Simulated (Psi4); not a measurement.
Run report: GeBH₂Cl₂, single-point calculation

GeBH₂Cl₂, multiplicity 2, computed with B3LYP/def2-SVP, UKS, dispersion D3(BJ) (Psi4 1.11).

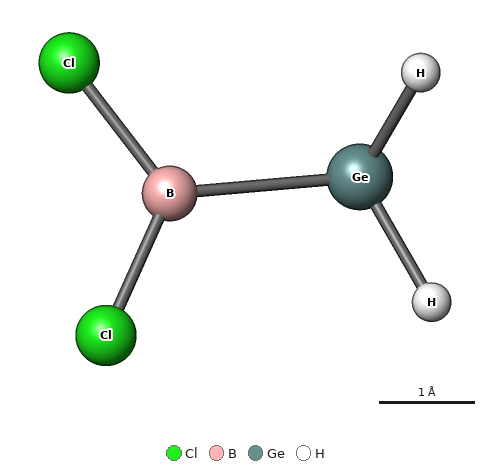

*The structure as given in the input (ball-and-stick view, seen on its broad side). Sticks mark near contacts.*

Bond lengths as drawn: B–Cl 1.74 Å, B–Ge 2.07 Å and Ge–H 1.54 Å.

The input (job.py):
```python
import psi4
from rdkit import Chem

psi4.set_memory(1600000000)
psi4.set_num_threads(1)
psi4.set_output_file('psi4.out', False)

rd = Chem.SDMolSupplier('bcl2geh2.sdf', removeHs=False, sanitize=False)[0]
xyz = rd.GetConformer().GetPositions()
atoms = '\n'.join(f'{a.GetSymbol()} {x:.4f} {y:.4f} {z:.4f}' for a, (x, y, z) in zip(rd.GetAtoms(), xyz))
m = psi4.geometry('0 2\n' + atoms + '\nsymmetry c1')

psi4.set_options({
    'reference': 'uks',
})

e = psi4.energy('b3lyp-d3(bj)/def2-SVP')
print(f'total energy {e:.8f} hartree = {e * 27.211386:.5f} eV')
```

File bcl2geh2.sdf:
```

     RDKit          3D

  6  5  0  0  0  0  0  0  0  0999 V2000
    1.7495   -1.4282    1.2087 Cl  0  0  0  0  0  0  0  0  0  0  0  0
    0.2064   -1.0219    0.5115 B   0  0  0  0  0  0  0  0  0  0  0  0
   -1.0824   -2.1918    0.6047 Cl  0  0  0  0  0  0  0  0  0  0  0  0
   -0.1231    0.7985   -0.4122 Ge  0  0  0  0  0  3  0  0  0  0  0  0
   -1.2661    1.5343    0.3067 H   0  0  0  0  0  0  0  0  0  0  0  0
    1.1333    1.6805   -0.3967 H   0  0  0  0  0  0  0  0  0  0  0  0
  2  1  1  0
  3  2  1  0
  4  2  1  0
  5  4  1  0
  6  4  1  0
M  RAD  1   4   2
M  END
$$$$
```

Launch command:
```bash
python job.py
```

The program's output:
```
Psi4 1.11 release

   => Loading Basis Set <=

    Name: DEF2-SVP
    Role: ORBITAL
    Keyword: BASIS

   => B3LYP-D3(BJ): Empirical Dispersion <=

        s6 =       1.000000
        s8 =       1.988900
        a1 =       0.398100
        a2 =       4.421100

         ---------------------------------------------------------
                                   SCF
                              UKS Reference
                        1 Threads,   1525 MiB Core
         ---------------------------------------------------------

  ==> Geometry <==

    Molecular point group: c1
    Full point group: C1

    Geometry (in Angstrom), charge = 0, multiplicity = 2:

       Center              X                  Y                   Z               Mass
    ------------   -----------------  -----------------  -----------------  -----------------
         CL           1.645177551906    -0.946495573341     0.963405368156    34.968852682000
         B            0.102077551906    -0.540195573341     0.266205368156    11.009305360000
         CL          -1.186722448094    -1.710095573341     0.359405368156    34.968852682000
         GE          -0.227422448094     1.280204426659    -0.657494631844    73.921177761000
         H           -1.370422448094     2.016004426659     0.061405368156     1.007825032230
         H            1.028977551906     2.162204426659    -0.641994631844     1.007825032230

  Running in c1 symmetry.

  Rotational constants: A =      0.10477  B =      0.05135  C =      0.03468 [cm^-1]
  Rotational constants: A =   3140.80110  B =   1539.32662  C =   1039.56094 [MHz]
  Nuclear repulsion =  350.312112073080186

  Charge       = 0
  Multiplicity = 2
  Electrons    = 73
  Nalpha       = 37
  Nbeta        = 36

  ==> Algorithm <==

  SCF Algorithm Type is DF.
  DIIS enabled.
  MOM disabled.
  Fractional occupation disabled.
  Guess Type is SAD.
  Energy threshold   = 1.00e-06
  Density threshold  = 1.00e-06
  Integral threshold = 1.00e-12

  ==> Primary Basis <==

  Basis Set: DEF2-SVP
    Blend: DEF2-SVP
    Number of shells: 40
    Number of basis functions: 92
    Number of Cartesian functions: 98
    Spherical Harmonics?: true
    Max angular momentum: 2

  ==> DFT Potential <==

   => LibXC <=

    Version 7.1.2

   => Composite Functional: B3LYP-D3BJ2B <=

    B3LYP-d3bj2b Hyb-GGA Exchange-Correlation Functional

    Deriv               =              1
    GGA                 =           TRUE
    Meta                =          FALSE

    Exchange Hybrid     =           TRUE
    MP2 Hybrid          =          FALSE

   => Exchange Functionals <=

    0.0800   Slater exchange
    0.7200         Becke 88

   => Exact (HF) Exchange <=

    0.2000               HF

   => Correlation Functionals <=

    0.1900   Vosko, Wilk & Nusair (VWN5_RPA)
    0.8100   Lee, Yang & Parr

   => LibXC Density Thresholds  <==

    XC_HYB_GGA_XC_B3LYP:  1.00E-15

   => Molecular Quadrature <=

    Radial Scheme          =       TREUTLER
    Pruning Scheme         =           NONE
    Nuclear Scheme         =       TREUTLER

    Blocking Scheme        =         OCTREE
    BS radius alpha        =              1
    Pruning alpha          =              1
    Radial Points          =             75
    Spherical Points       =            302
    Total Points           =         127724
    Total Blocks           =           1018
    Max Points             =            256
    Max Functions          =             85
    Weights Tolerance      =       1.00E-15

   => Loading Basis Set <=

    Name: (DEF2-SVP AUX)
    Role: JKFIT
    Keyword: DF_BASIS_SCF

  ==> Integral Setup <==

  DFHelper Memory: AOs need 0.043 GiB; user supplied 0.881 GiB.
  SCF_SUBTYPE=INCORE selected. In-core MEM_DF algorithm will be used.
  Using in-core AOs.

  ==> MemDFJK: Density-Fitted J/K Matrices <==

    J tasked:                   Yes
    K tasked:                   Yes
    wK tasked:                   No
    Memory [MiB]:               901
    Algorithm:                 Core
    Schwarz Cutoff:           1E-12
    Mask sparsity (%):       5.5293
    Fitting Condition:        1E-10

   => Auxiliary Basis Set <=

  Basis Set: (DEF2-SVP AUX)
    Blend: DEF2-UNIVERSAL-JKFIT
    Number of shells: 173
    Number of basis functions: 633
    Number of Cartesian functions: 810
    Spherical Harmonics?: true
    Max angular momentum: 5

  Cached 100.0% of DFT collocation blocks in 0.237 [GiB].

  Minimum eigenvalue in the overlap matrix is 5.0492451558E-03.
  Reciprocal condition number of the overlap matrix is 1.2148762946E-03.
    Using symmetric orthogonalization.

  ==> Pre-Iterations <==

  SCF Guess: Superposition of Atomic Densities via on-the-fly atomic UHF (no occupation information).

   -------------------------
    Irrep   Nso     Nmo
   -------------------------
     A         92      92
   -------------------------
    Total      92      92
   -------------------------

  ==> Iterations <==

                           Total Energy        Delta E     RMS |[F,P]|

   @DF-UKS iter SAD: -3019.71926088821192   -3.01972e+03   0.00000e+00
   @DF-UKS iter   1: -3021.40301986983422   -1.68376e+00   2.65213e-02 DIIS/ADIIS
   @DF-UKS iter   2: -3013.52915768434559    7.87386e+00   7.53117e-02 DIIS/ADIIS
   @DF-UKS iter   3: -3022.73842042700744   -9.20926e+00   1.20430e-02 DIIS/ADIIS
   @DF-UKS iter   4: -3022.96915080793678   -2.30730e-01   2.61510e-03 DIIS/ADIIS
   @DF-UKS iter   5: -3023.00269574680215   -3.35449e-02   9.83579e-04 DIIS/ADIIS
   @DF-UKS iter   6: -3023.00670489247523   -4.00915e-03   1.84651e-04 DIIS/ADIIS
   @DF-UKS iter   7: -3023.00691248912608   -2.07597e-04   3.75913e-05 DIIS
   @DF-UKS iter   8: -3023.00692440574039   -1.19166e-05   1.79537e-05 DIIS
   @DF-UKS iter   9: -3023.00692727785599   -2.87212e-06   6.17530e-06 DIIS
   @DF-UKS iter  10: -3023.00692769451689   -4.16661e-07   1.56242e-06 DIIS
   @DF-UKS iter  11: -3023.00692773420724   -3.96903e-08   4.86502e-07 DIIS
  Energy and wave function converged.

  ==> Post-Iterations <==

   Electrons on quadrature grid:
      Nalpha   =   37.0000074851 ; deviation = 7.485e-06
      Nbeta    =   36.0000033175 ; deviation = 3.317e-06
      Ntotal   =   73.0000108026 ; deviation = 1.080e-05

   @Spin Contamination Metric:   3.059144240E-03
   @S^2 Expected:                7.500000000E-01
   @S^2 Observed:                7.530591442E-01
   @S   Expected:                5.000000000E-01
   @S   Observed:                5.000000000E-01

    Orbital Energies [Eh]
    ---------------------

    Alpha Occupied:

       1A   -398.704456     2A   -101.520678     3A   -101.518309
       4A    -49.771832     5A    -44.307371     6A    -44.305116
       7A    -44.304971     8A     -9.476054     9A     -9.473777
      10A     -7.242126    11A     -7.239791    12A     -7.237550
      13A     -7.235331    14A     -7.235317    15A     -7.232925
      16A     -6.859066    17A     -6.220347    18A     -4.397543
      19A     -4.392032    20A     -4.391321    21A     -1.218011
      22A     -1.217123    23A     -1.216572    24A     -1.213300
      25A     -1.212385    26A     -0.871077    27A     -0.835788
      28A     -0.569340    29A     -0.497034    30A     -0.436323
      31A     -0.394177    32A     -0.387519    33A     -0.352773
      34A     -0.338349    35A     -0.321094    36A     -0.298081
      37A     -0.224985

    Alpha Virtual:

      38A     -0.063361    39A      0.043555    40A      0.055988
      41A      0.060805    42A      0.112574    43A      0.141102
      44A      0.157100    45A      0.204232    46A      0.245761
      47A      0.283474    48A      0.299627    49A      0.320753
      50A      0.334659    51A      0.386494    52A      0.402131
      53A      0.454972    54A      0.471491    55A      0.487197
      56A      0.544858    57A      0.603939    58A      0.612555
      59A      0.642378    60A      0.680901    61A      0.734694
      62A      0.744452    63A      0.755002    64A      0.760165
      65A      0.763117    66A      0.771457    67A      0.809924
      68A      0.830482    69A      0.859244    70A      0.879456
      71A      0.888854    72A      0.997499    73A      1.036122
      74A      1.092303    75A      1.226007    76A      1.229438
      77A      1.322707    78A      1.384102    79A      1.426133
      80A      1.438163    81A      1.510551    82A      1.559529
      83A      1.572727    84A      1.698484    85A      1.723177
      86A      1.860850    87A      1.902988    88A      2.414358
      89A      2.460328    90A      2.500379    91A      2.617655
      92A      2.685723

    Beta Occupied:

       1A   -398.703180     2A   -101.520379     3A   -101.518194
       4A    -49.771313     5A    -44.305354     6A    -44.304732
       7A    -44.304593     8A     -9.475768     9A     -9.473672
      10A     -7.241786    11A     -7.239745    12A     -7.237067
      13A     -7.234938    14A     -7.234893    15A     -7.232874
      16A     -6.857823    17A     -6.218424    18A     -4.392957
      19A     -4.391221    20A     -4.390539    21A     -1.214308
      22A     -1.214219    23A     -1.213260    24A     -1.212072
      25A     -1.211254    26A     -0.869861    27A     -0.834642
      28A     -0.551901    29A     -0.492567    30A     -0.434934
      31A     -0.391489    32A     -0.383401    33A     -0.347062
      34A     -0.336367    35A     -0.319619    36A     -0.291243

    Beta Virtual:

      37A     -0.132100    38A     -0.050321    39A      0.054268
      40A      0.065921    41A      0.069594    42A      0.117301
      43A      0.149605    44A      0.163207    45A      0.213550
      46A      0.247591    47A      0.287692    48A      0.307372
      49A      0.330078    50A      0.349406    51A      0.392581
      52A      0.419952    53A      0.464456    54A      0.489426
      55A      0.504426    56A      0.556546    57A      0.605417
      58A      0.615899    59A      0.644639    60A      0.685040
      61A      0.737608    62A      0.745497    63A      0.756371
      64A      0.762454    65A      0.765482    66A      0.773968
      67A      0.814421    68A      0.833589    69A      0.863919
      70A      0.886278    71A      0.892397    72A      1.000259
      73A      1.036614    74A      1.094457    75A      1.230226
      76A      1.233854    77A      1.326206    78A      1.385311
      79A      1.430179    80A      1.441954    81A      1.515764
      82A      1.562966    83A      1.577307    84A      1.703100
      85A      1.728016    86A      1.866566    87A      1.910214
      88A      2.424617    89A      2.473505    90A      2.512458
      91A      2.624695    92A      2.690637

    Final Occupation by Irrep:
              A
    DOCC [    36 ]
    SOCC [     1 ]
    NA   [    37 ]
    NB   [    36 ]

  @DF-UKS Final Energy: -3023.00692773420724

   => Energetics <=

    Nuclear Repulsion Energy =            350.3121120730801863
    One-Electron Energy =               -4897.7574943046274711
    Two-Electron Energy =                1637.4630225237713148
    DFT Exchange-Correlation Energy =    -113.0126207360312662
    Empirical Dispersion Energy =          -0.0119472903998765
    VV10 Nonlocal Energy =                  0.0000000000000000
    Total Energy =                      -3023.0069277342067835

  UHF NO Occupations:
  HONO-2 :   35  A 1.9998109
  HONO-1 :   36  A 1.9987950
  HONO-0 :   37  A 1.0000000
  LUNO+0 :   38  A 0.0012050
  LUNO+1 :   39  A 0.0001891
  LUNO+2 :   40  A 0.0000752
  LUNO+3 :   41  A 0.0000313

Computation Completed

Properties will be evaluated at   0.000000,   0.000000,   0.000000 [a0]

Properties computed using the SCF density matrix

 Multipole Moments:

 ------------------------------------------------------------------------------------
     Multipole            Electronic (a.u.)      Nuclear  (a.u.)        Total (a.u.)
 ------------------------------------------------------------------------------------

 L = 1.  Multiply by 2.5417464519 to convert [e a0] to [Debye]
 Dipole X            :         -1.3192882            1.2947672           -0.0245210
 Dipole Y            :          5.2398236           -5.1367988            0.1030248
 Dipole Z            :         -4.2650314            4.1543586           -0.1106729
 Magnitude           :                                                    0.1531792

 ------------------------------------------------------------------------------------

	total time  =         14 seconds =       0.23 minutes
```

Standard output:
```
total energy -3023.00692773 hartree = -82260.20839 eV
```

Key numbers:

- outcome: converged
- total energy: −3023.006928 hartree
- dispersion energy: −0.011947 hartree
- basis functions: 92
- ⟨S²⟩: 0.753
- dipole moment: 0.39 D
- hardware: 1 thread of AMD EPYC (Zen 3), 128 GiB of memory available, shared host
- wall time: 16 s
- peak memory: 0.52 GiB
